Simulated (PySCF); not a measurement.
# C₄H₃IO: NMR shieldings, spin-spin couplings, relativistic core levels

Aim: compute the NMR shieldings, spin-spin couplings, relativistic core levels of C₄H₃IO (`Ic1ccoc1`).

Programs: PySCF 2.14.0, with routines of our own; each step states its level. All values are computed. Atoms count from 0.

## 1. The starting structure

9 atoms, charge 0, multiplicity 1; geometry from: GFN2-xTB.

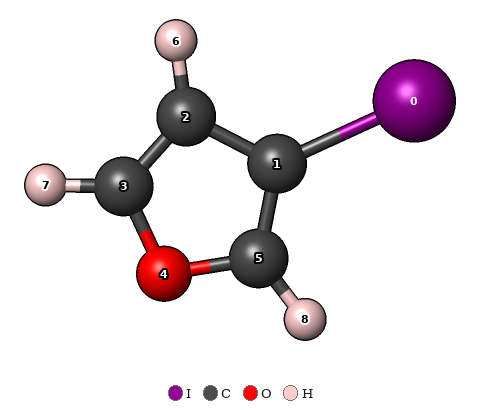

The starting geometry (iodine purple, carbon dark grey, oxygen red, hydrogen pink).

## 2. Relaxing the molecule at PBE0-D3(BJ)/def2-SVP

The job: settings as JSON, then the geometry in Å.

```
{"job": {"xc": "PBE0", "basis": "def2-SVP", "d3": "d3bj", "grid": 1, "maxiter": 30, "shake": 0.01, "kind": "geom"}, "charge": 0, "multiplicity": 1}
I      2.970410     0.356280    -0.116730
C      0.889480     0.027720    -0.042800
C     -0.150890     1.003950     0.016780
C     -1.256730     0.299040     0.056300
O     -1.048790    -1.029620     0.008870
C      0.278670    -1.179180    -0.044100
H      0.002420     2.066880     0.044070
H     -2.298970     0.612690     0.106290
H      0.672210    -2.174910    -0.062410
```

The run is started by

```console
> OMP_NUM_THREADS=1 python heavy_run.py task.json out
```

The driver reads the jobs from task.json and runs them one after another.

The log of the run:

```text
step   0  E = -526.70657033  max force = 0.066919
step   1  E = -526.71101731  max force = 0.013668
step   2  E = -526.71110370  max force = 0.004385
step   3  E = -526.71117674  max force = 0.003720
step   4  E = -526.71119635  max force = 0.001538
step   5  E = -526.71120686  max force = 0.001012
step   6  E = -526.71120973  max force = 0.000174
optimisation converged
```

Wall time 43 s (1 thread of AMD EPYC 7R13, shared host); peak memory 0.46 GiB.

Along the way:

```
step  energy from step 0 (eV)  largest force component (eV/Å)
   0                   0.0000                          3.4411
   1                  -0.1210                          0.7028
   2                  -0.1234                          0.2255
   3                  -0.1253                          0.1913
   4                  -0.1259                          0.0791
   5                  -0.1262                          0.0520
   6                  -0.1262                          0.0089
```

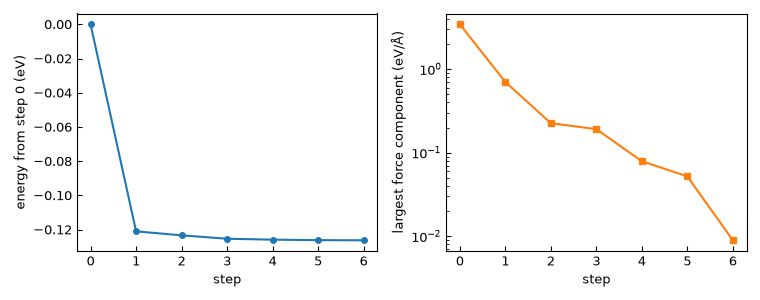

Energy and largest force along the relaxation.

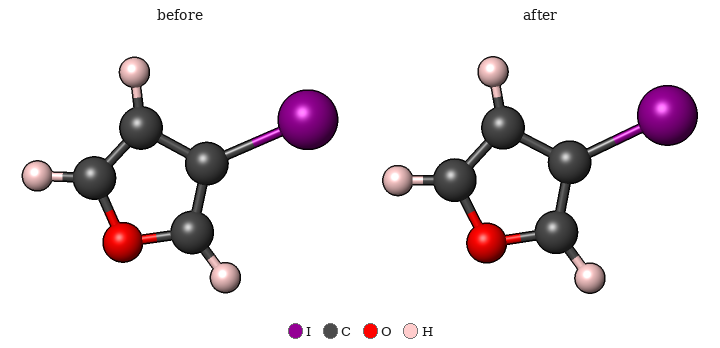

The geometry before (left) and after (right).

Close pairs (by a distance rule), those that changed most:

```
 bond  before (Å)  after (Å)  change (Å)
C2–C3       1.312      1.362      +0.050
I0–C1       2.108      2.072      -0.036
C5–H8       1.071      1.086      +0.015
C2–H6       1.074      1.087      +0.013
C1–C5       1.353      1.365      +0.012
O4–C5       1.337      1.346      +0.010
C1–C2       1.428      1.431      +0.003
C3–H7       1.090      1.087      -0.002
```

The end geometry stands in the next job.

```
                         at the end point                value
  point group (found at 0.08 Å tolerance)                   Cs
rotational constants (GHz, main isotopes)  9.387, 0.953, 0.865
                        dipole moment (D)                 0.86
```

## 3. NMR shieldings: PBE0/pcJ-1 I:dyall-v2z, spin–orbit

The job: settings as JSON, then the geometry in Å.

```
{"job": {"kind": "hnmr", "xc": "PBE0", "basis": {"default": "pcJ-1", "I": "dyall-v2z"}, "rel": "so"}, "charge": 0, "multiplicity": 1}
I      2.673572     0.239298    -0.104127
C      0.643373    -0.156421     0.022019
C     -0.415552     0.803023     0.096141
C     -1.558686     0.065702     0.164970
O     -1.278630    -1.252344     0.135950
C      0.058048    -1.388901     0.048756
H     -0.326719     1.886454     0.098695
H     -2.610131     0.332819     0.235019
H      0.452217    -2.400532     0.014853
```

With the program's defaults for keys left out, this is: PBE0/pcJ-1 I:dyall-v2z GIAO NMR shielding, X2C with spin-orbit coupling, screened-nuclear two-electron part, Gaussian nuclei, gas phase.

The log of the run:

```text
spin-free SCF
coarse grid: 41344 points
cycle   1  E = -7344.5794798525  dE =  8.273e-01  |g| = 4.468e-01  |ddm| = 3.114e+00
cycle   2  E = -7344.5612558174  dE =  1.822e-02  |g| = 5.274e-01  |ddm| = 5.619e-01
cycle   3  E = -7344.6067705526  dE = -4.551e-02  |g| = 1.246e-01  |ddm| = 3.454e-01
cycle   4  E = -7344.6085849779  dE = -1.814e-03  |g| = 6.559e-02  |ddm| = 1.186e-01
cycle   5  E = -7344.6095538290  dE = -9.689e-04  |g| = 1.390e-02  |ddm| = 6.123e-02
cycle   6  E = -7344.6095951303  dE = -4.130e-05  |g| = 4.386e-03  |ddm| = 1.534e-02
cycle   7  E = -7344.6095981904  dE = -3.060e-06  |g| = 9.840e-04  |ddm| = 3.396e-03
final grid: 86200 points
cycle   8  E = -7344.6103536031  dE = -3.554e-06  |g| = 3.678e-03  |ddm| = 2.271e-03
cycle   9  E = -7344.6103529229  dE =  6.802e-07  |g| = 2.164e-03  |ddm| = 3.124e-03
cycle  10  E = -7344.6103533681  dE = -4.451e-07  |g| = 1.683e-03  |ddm| = 3.447e-03
cycle  11  E = -7344.6103540627  dE = -6.946e-07  |g| = 3.309e-04  |ddm| = 1.654e-03
cycle  12  E = -7344.6103540855  dE = -2.283e-08  |g| = 5.563e-05  |ddm| = 2.780e-04
cycle  13  E = -7344.6103540861  dE = -5.230e-10  |g| = 6.372e-06  |ddm| = 4.012e-05
converged SCF energy = -7344.6103540861
two-component SCF
cycle   1  E = -7343.6774512067  dE = -7.344e+03  |FDS-SDF| = 1.219e+02
cycle   2  E = -7345.8445440766  dE = -2.167e+00  |FDS-SDF| = 3.992e-01
cycle   3  E = -7345.8454283784  dE = -8.843e-04  |FDS-SDF| = 1.523e-02
cycle   4  E = -7345.8454911593  dE = -6.278e-05  |FDS-SDF| = 7.994e-03
cycle   5  E = -7345.8455012227  dE = -1.006e-05  |FDS-SDF| = 2.245e-03
cycle   6  E = -7345.8455059523  dE = -4.730e-06  |FDS-SDF| = 9.273e-04
cycle   7  E = -7345.8455064643  dE = -5.119e-07  |FDS-SDF| = 4.827e-04
cycle   8  E = -7345.8455065309  dE = -6.661e-08  |FDS-SDF| = 1.270e-04
cycle   9  E = -7345.8455065353  dE = -4.386e-09  |FDS-SDF| = 5.193e-05
converged, E = -7345.8455065353

Field gradients (au) and densities at the nuclei (bohr^-3)
atom        Vxx        Vyy        Vzz        centre      nuclear mean
  0 I     -6.4203    -6.4924    12.9128     246057.731     238251.771
  1 C     -0.0058    -0.2106     0.2164        125.861        125.858
  2 C     -0.0198    -0.1263     0.1460        125.847        125.845
  3 C     -0.0047    -0.3004     0.3051        125.872        125.869
  4 O     -0.7020    -0.7159     1.4179        311.047        311.036
  5 C     -0.0327    -0.2748     0.3075        125.869        125.867
  6 H     -0.1420    -0.1666     0.3086          0.466          0.466
  7 H     -0.1334    -0.1700     0.3034          0.469          0.469
  8 H     -0.1330    -0.1712     0.3041          0.468          0.468
without picture change
  0 I                           14.0168                    537969.070

Core orbital energies (eV)
atom   shell        mean    spread
  0 I  1s       -33018.958   0.000
  0 I  2s        -5126.310   0.000
  0 I  3s        -1045.307   0.000
  0 I  4s         -187.759   0.000
  0 I  5s          -19.722   0.000
  0 I  2p1/2     -4806.133   0.000
  0 I  2p3/2     -4507.945   0.038
  0 I  3p1/2      -912.795   0.000
  0 I  3p3/2      -856.097   0.109
  0 I  4p1/2      -140.947   0.000
  0 I  4p3/2      -129.856   0.276
  0 I  3d3/2      -623.370   0.109
  0 I  3d5/2      -611.606   0.142
  0 I  4d3/2       -54.165   0.340
  0 I  4d5/2       -52.400   0.456

Shielding tensors (ppm)
atom      isotropic    diamagn.    paramagn.     s11        s22        s33       span
  0 I      5122.84     5087.07       35.78    4285.88    4776.08    6306.57    2020.69
  1 C       116.64      255.74     -139.10      -7.80     157.94     199.78     207.59
  2 C        59.92      251.91     -191.99     -27.12      67.55     139.33     166.45
  3 C        37.81      253.90     -216.09     -42.16      46.77     108.82     150.98
  4 O        18.07      394.30     -376.23    -140.86     -53.87     248.94     389.80
  5 C        33.97      252.19     -218.22     -47.26      54.39      94.79     142.04
  6 H        24.63       29.90       -5.26      21.02      24.29      28.58       7.56
  7 H        23.99       28.88       -4.89      21.10      24.55      26.31       5.20
  8 H        23.85       29.25       -5.40      19.46      23.97      28.13       8.67
```

Run time: 3.1 min. Hardware: 1 thread of AMD EPYC 7R13, shared host; peak memory 1.6 GiB.

In short:

```
                       quantity       value
energy from spin-orbit coupling  -1.2352 Eh
```

## 4. Spin-spin couplings: PBE0/pcJ-1 I:dyall-v2z, spin–orbit

The job, as its differences from that of step 3:

```diff
@@ -1,2 +1,2 @@
-{"job": {"kind": "hnmr", "xc": "PBE0", "basis": {"default": "pcJ-1", "I": "dyall-v2z"}, "rel": "so"}, "charge": 0, "multiplicity": 1}
+{"job": {"kind": "hj", "xc": "PBE0", "basis": {"default": "pcJ-1", "I": "dyall-v2z"}, "rel": "so", "atoms": [0]}, "charge": 0, "multiplicity": 1}
 I      2.673572     0.239298    -0.104127
```

With the program's defaults for keys left out, this is: PBE0/pcJ-1 I:dyall-v2z indirect spin-spin coupling, X2C with spin-orbit coupling, screened-nuclear two-electron part, Gaussian nuclei, gas phase.

The log of the run:

```text
spin-free SCF
coarse grid: 41344 points
cycle   1  E = -7344.5794798525  dE =  8.273e-01  |g| = 4.468e-01  |ddm| = 3.114e+00
cycle   2  E = -7344.5612558174  dE =  1.822e-02  |g| = 5.274e-01  |ddm| = 5.619e-01
cycle   3  E = -7344.6067705526  dE = -4.551e-02  |g| = 1.246e-01  |ddm| = 3.454e-01
cycle   4  E = -7344.6085849779  dE = -1.814e-03  |g| = 6.559e-02  |ddm| = 1.186e-01
cycle   5  E = -7344.6095538290  dE = -9.689e-04  |g| = 1.390e-02  |ddm| = 6.123e-02
cycle   6  E = -7344.6095951303  dE = -4.130e-05  |g| = 4.386e-03  |ddm| = 1.534e-02
cycle   7  E = -7344.6095981904  dE = -3.060e-06  |g| = 9.840e-04  |ddm| = 3.396e-03
final grid: 86200 points
cycle   8  E = -7344.6103536031  dE = -3.554e-06  |g| = 3.678e-03  |ddm| = 2.271e-03
cycle   9  E = -7344.6103529229  dE =  6.802e-07  |g| = 2.164e-03  |ddm| = 3.124e-03
cycle  10  E = -7344.6103533681  dE = -4.451e-07  |g| = 1.683e-03  |ddm| = 3.447e-03
cycle  11  E = -7344.6103540627  dE = -6.946e-07  |g| = 3.309e-04  |ddm| = 1.654e-03
cycle  12  E = -7344.6103540855  dE = -2.283e-08  |g| = 5.563e-05  |ddm| = 2.780e-04
cycle  13  E = -7344.6103540861  dE = -5.230e-10  |g| = 6.372e-06  |ddm| = 4.012e-05
converged SCF energy = -7344.6103540861
two-component SCF
cycle   1  E = -7343.6774512067  dE = -7.344e+03  |FDS-SDF| = 1.219e+02
cycle   2  E = -7345.8445440766  dE = -2.167e+00  |FDS-SDF| = 3.992e-01
cycle   3  E = -7345.8454283784  dE = -8.843e-04  |FDS-SDF| = 1.523e-02
cycle   4  E = -7345.8454911593  dE = -6.278e-05  |FDS-SDF| = 7.994e-03
cycle   5  E = -7345.8455012227  dE = -1.006e-05  |FDS-SDF| = 2.245e-03
cycle   6  E = -7345.8455059523  dE = -4.730e-06  |FDS-SDF| = 9.273e-04
cycle   7  E = -7345.8455064643  dE = -5.119e-07  |FDS-SDF| = 4.827e-04
cycle   8  E = -7345.8455065309  dE = -6.661e-08  |FDS-SDF| = 1.270e-04
cycle   9  E = -7345.8455065353  dE = -4.386e-09  |FDS-SDF| = 5.193e-05
converged, E = -7345.8455065353

Indirect spin-spin couplings
  i        j     bonds      J/Hz   K/1e19 T2/J   anisotropy/Hz
  0 127I    1  13C    1     -232.29     -381.66       117.0
  0 127I    2  13C    2       -3.51       -5.76        53.5
  0 127I    3  13C    3       -2.62       -4.31        21.3
  0 127I    4  17O    3       16.71      -50.91        31.0
  0 127I    5  13C    2       -6.21      -10.20        83.1
  0 127I    6   1H    3        0.03        0.01         9.9
  0 127I    7   1H    4       -0.62       -0.26         6.4
  0 127I    8   1H    3        0.47        0.19        -8.8
```

It took 2.4 min on 1 thread of AMD EPYC 7R13, shared host; peak memory 1.2 GiB.

In short:

```
                       quantity       value
energy from spin-orbit coupling  -1.2352 Eh
```

## 5. Relativistic core levels: PBE0/pcJ-1 I:dyall-v2z, spin–orbit

The job, as its differences from that of step 4:

```diff
@@ -1,2 +1,2 @@
-{"job": {"kind": "hj", "xc": "PBE0", "basis": {"default": "pcJ-1", "I": "dyall-v2z"}, "rel": "so", "atoms": [0]}, "charge": 0, "multiplicity": 1}
+{"job": {"kind": "hxps", "xc": "PBE0", "basis": {"default": "pcJ-1", "I": "dyall-v2z"}, "rel": "so", "holes": [[0, "3d"]]}, "charge": 0, "multiplicity": 1}
 I      2.673572     0.239298    -0.104127
```

With the program's defaults for keys left out, this is: PBE0/pcJ-1 I:dyall-v2z core ionisation, delta-SCF with one localised hole, X2C with spin-orbit coupling, screened-nuclear two-electron part, Gaussian nuclei, gas phase.

The log of the run:

```text
spin-free SCF
coarse grid: 41344 points
cycle   1  E = -7344.5794798525  dE =  8.273e-01  |g| = 4.468e-01  |ddm| = 3.114e+00
cycle   2  E = -7344.5612558174  dE =  1.822e-02  |g| = 5.274e-01  |ddm| = 5.619e-01
cycle   3  E = -7344.6067705526  dE = -4.551e-02  |g| = 1.246e-01  |ddm| = 3.454e-01
cycle   4  E = -7344.6085849779  dE = -1.814e-03  |g| = 6.559e-02  |ddm| = 1.186e-01
cycle   5  E = -7344.6095538290  dE = -9.689e-04  |g| = 1.390e-02  |ddm| = 6.123e-02
cycle   6  E = -7344.6095951303  dE = -4.130e-05  |g| = 4.386e-03  |ddm| = 1.534e-02
cycle   7  E = -7344.6095981904  dE = -3.060e-06  |g| = 9.840e-04  |ddm| = 3.396e-03
final grid: 86200 points
cycle   8  E = -7344.6103536031  dE = -3.554e-06  |g| = 3.678e-03  |ddm| = 2.271e-03
cycle   9  E = -7344.6103529229  dE =  6.802e-07  |g| = 2.164e-03  |ddm| = 3.124e-03
cycle  10  E = -7344.6103533681  dE = -4.451e-07  |g| = 1.683e-03  |ddm| = 3.447e-03
cycle  11  E = -7344.6103540627  dE = -6.946e-07  |g| = 3.309e-04  |ddm| = 1.654e-03
cycle  12  E = -7344.6103540855  dE = -2.283e-08  |g| = 5.563e-05  |ddm| = 2.780e-04
cycle  13  E = -7344.6103540861  dE = -5.230e-10  |g| = 6.372e-06  |ddm| = 4.012e-05
converged SCF energy = -7344.6103540861
two-component SCF
cycle   1  E = -7343.6774512067  dE = -7.344e+03  |FDS-SDF| = 1.219e+02
cycle   2  E = -7345.8445440766  dE = -2.167e+00  |FDS-SDF| = 3.992e-01
cycle   3  E = -7345.8454283784  dE = -8.843e-04  |FDS-SDF| = 1.523e-02
cycle   4  E = -7345.8454911593  dE = -6.278e-05  |FDS-SDF| = 7.994e-03
cycle   5  E = -7345.8455012227  dE = -1.006e-05  |FDS-SDF| = 2.245e-03
cycle   6  E = -7345.8455059523  dE = -4.730e-06  |FDS-SDF| = 9.273e-04
cycle   7  E = -7345.8455064643  dE = -5.119e-07  |FDS-SDF| = 4.827e-04
cycle   8  E = -7345.8455065309  dE = -6.661e-08  |FDS-SDF| = 1.270e-04
cycle   9  E = -7345.8455065353  dE = -4.386e-09  |FDS-SDF| = 5.193e-05
converged, E = -7345.8455065353

Field gradients (au) and densities at the nuclei (bohr^-3)
atom        Vxx        Vyy        Vzz        centre      nuclear mean
  0 I     -6.4203    -6.4924    12.9128     246057.731     238251.771
  1 C     -0.0058    -0.2106     0.2164        125.861        125.858
  2 C     -0.0198    -0.1263     0.1460        125.847        125.845
  3 C     -0.0047    -0.3004     0.3051        125.872        125.869
  4 O     -0.7020    -0.7159     1.4179        311.047        311.036
  5 C     -0.0327    -0.2748     0.3075        125.869        125.867
  6 H     -0.1420    -0.1666     0.3086          0.466          0.466
  7 H     -0.1334    -0.1700     0.3034          0.469          0.469
  8 H     -0.1330    -0.1712     0.3041          0.468          0.468
without picture change
  0 I                           14.0168                    537969.070

Core orbital energies (eV)
atom   shell        mean    spread
  0 I  1s       -33018.958   0.000
  0 I  2s        -5126.310   0.000
  0 I  3s        -1045.307   0.000
  0 I  4s         -187.759   0.000
  0 I  5s          -19.722   0.000
  0 I  2p1/2     -4806.133   0.000
  0 I  2p3/2     -4507.945   0.038
  0 I  3p1/2      -912.795   0.000
  0 I  3p3/2      -856.097   0.109
  0 I  4p1/2      -140.947   0.000
  0 I  4p3/2      -129.856   0.276
  0 I  3d3/2      -623.370   0.109
  0 I  3d5/2      -611.606   0.142
  0 I  4d3/2       -54.165   0.340
  0 I  4d5/2       -52.400   0.456

hole in 3d5/2 of atom 0
cycle   1  E = -7322.2109610474  dE = -7.322e+03  |FDS-SDF| = 4.792e+00
cycle   2  E = -7322.4808127559  dE = -2.699e-01  |FDS-SDF| = 3.465e+00
cycle   3  E = -7322.9038607719  dE = -4.230e-01  |FDS-SDF| = 1.745e-01
cycle   4  E = -7322.9052411047  dE = -1.380e-03  |FDS-SDF| = 1.448e-01
cycle   5  E = -7322.9092707445  dE = -4.030e-03  |FDS-SDF| = 2.907e-02
cycle   6  E = -7322.9094104622  dE = -1.397e-04  |FDS-SDF| = 6.993e-03
cycle   7  E = -7322.9094211693  dE = -1.071e-05  |FDS-SDF| = 1.714e-03
cycle   8  E = -7322.9094218574  dE = -6.881e-07  |FDS-SDF| = 7.241e-04
cycle   9  E = -7322.9094219938  dE = -1.364e-07  |FDS-SDF| = 1.057e-04
cycle  10  E = -7322.9094220002  dE = -6.398e-09  |FDS-SDF| = 7.470e-05
converged, E = -7322.9094220002

Core binding energies (eV)
atom   line    delta-SCF   -orbital   splitting
  0 I  3d5/2     624.084     611.61    11.763
```

Wall time 1.9 min (1 thread of AMD EPYC 7R13, shared host); peak memory 1.4 GiB.

In short:

```
                       quantity       value
energy from spin-orbit coupling  -1.2352 Eh
```

## 6. NMR shieldings: PBE0/pcJ-1 I:dyall-v2z, spin-free

The job, as its differences from that of step 5:

```diff
@@ -1,2 +1,2 @@
-{"job": {"kind": "hxps", "xc": "PBE0", "basis": {"default": "pcJ-1", "I": "dyall-v2z"}, "rel": "so", "holes": [[0, "3d"]]}, "charge": 0, "multiplicity": 1}
+{"job": {"kind": "hnmr", "xc": "PBE0", "basis": {"default": "pcJ-1", "I": "dyall-v2z"}, "rel": "sf"}, "charge": 0, "multiplicity": 1}
 I      2.673572     0.239298    -0.104127
```

With the program's defaults for keys left out, this is: PBE0/pcJ-1 I:dyall-v2z GIAO NMR shielding, spin-free X2C, Gaussian nuclei, gas phase.

The log of the run:

```text
spin-free SCF
coarse grid: 41344 points
cycle   1  E = -7344.5794798525  dE =  8.273e-01  |g| = 4.468e-01  |ddm| = 3.114e+00
cycle   2  E = -7344.5612558174  dE =  1.822e-02  |g| = 5.274e-01  |ddm| = 5.619e-01
cycle   3  E = -7344.6067705526  dE = -4.551e-02  |g| = 1.246e-01  |ddm| = 3.454e-01
cycle   4  E = -7344.6085849779  dE = -1.814e-03  |g| = 6.559e-02  |ddm| = 1.186e-01
cycle   5  E = -7344.6095538290  dE = -9.689e-04  |g| = 1.390e-02  |ddm| = 6.123e-02
cycle   6  E = -7344.6095951303  dE = -4.130e-05  |g| = 4.386e-03  |ddm| = 1.534e-02
cycle   7  E = -7344.6095981904  dE = -3.060e-06  |g| = 9.840e-04  |ddm| = 3.396e-03
final grid: 86200 points
cycle   8  E = -7344.6103536031  dE = -3.554e-06  |g| = 3.678e-03  |ddm| = 2.271e-03
cycle   9  E = -7344.6103529229  dE =  6.802e-07  |g| = 2.164e-03  |ddm| = 3.124e-03
cycle  10  E = -7344.6103533681  dE = -4.451e-07  |g| = 1.683e-03  |ddm| = 3.447e-03
cycle  11  E = -7344.6103540627  dE = -6.946e-07  |g| = 3.309e-04  |ddm| = 1.654e-03
cycle  12  E = -7344.6103540855  dE = -2.283e-08  |g| = 5.563e-05  |ddm| = 2.780e-04
cycle  13  E = -7344.6103540861  dE = -5.230e-10  |g| = 6.372e-06  |ddm| = 4.012e-05
converged SCF energy = -7344.6103540861
check of the scalar solution
cycle   1  E = -7344.6103540861  dE = -7.345e+03  |FDS-SDF| = 6.372e-06
cycle   2  E = -7344.6103540861  dE =  5.457e-12  |FDS-SDF| = 8.009e-06
converged, E = -7344.6103540861

Field gradients (au) and densities at the nuclei (bohr^-3)
atom        Vxx        Vyy        Vzz        centre      nuclear mean
  0 I     -6.4590    -6.5330    12.9920     245862.979     238056.884
  1 C     -0.0095    -0.2130     0.2225        125.859        125.856
  2 C     -0.0191    -0.1267     0.1458        125.847        125.845
  3 C     -0.0047    -0.3005     0.3052        125.872        125.869
  4 O     -0.7012    -0.7165     1.4177        311.047        311.037
  5 C     -0.0327    -0.2745     0.3072        125.869        125.867
  6 H     -0.1420    -0.1666     0.3085          0.466          0.466
  7 H     -0.1333    -0.1700     0.3033          0.469          0.469
  8 H     -0.1330    -0.1711     0.3041          0.468          0.468
without picture change
  0 I                           14.1565                    537989.973

Core orbital energies (eV)
atom   shell        mean    spread
  0 I  1s       -33020.806   0.000
  0 I  2s        -5126.737   0.000
  0 I  3s        -1045.437   0.000
  0 I  4s         -187.801   0.000
  0 I  5s          -19.733   0.000
  0 I  2p        -4603.282   0.057
  0 I  3p         -874.297   0.166
  0 I  4p         -133.424   0.423
  0 I  3d         -616.372   0.159
  0 I  4d          -53.126   0.519

Shielding tensors (ppm)
atom      isotropic    diamagn.    paramagn.     s11        s22        s33       span
  0 I      3806.55     5559.49    -1752.94    2693.92    3210.68    5515.04    2821.12
  1 C        71.95      256.18     -184.22      -7.33      87.04     136.15     143.49
  2 C        60.36      252.94     -192.58     -27.19      66.42     141.86     169.04
  3 C        36.83      254.87     -218.04     -43.04      44.82     108.71     151.74
  4 O        16.09      396.48     -380.39    -144.51     -55.44     248.20     392.71
  5 C        34.42      253.25     -218.83     -49.69      53.91      99.04     148.73
  6 H        24.76       29.87       -5.11      21.36      24.25      28.67       7.31
  7 H        23.87       28.87       -5.00      20.76      24.47      26.38       5.63
  8 H        23.98       29.21       -5.23      19.59      23.97      28.38       8.78
```

Run time: 58 s. Hardware: 1 thread of AMD EPYC 7R13, shared host; peak memory 1.3 GiB.

(Part 1 of 2 ends here.)
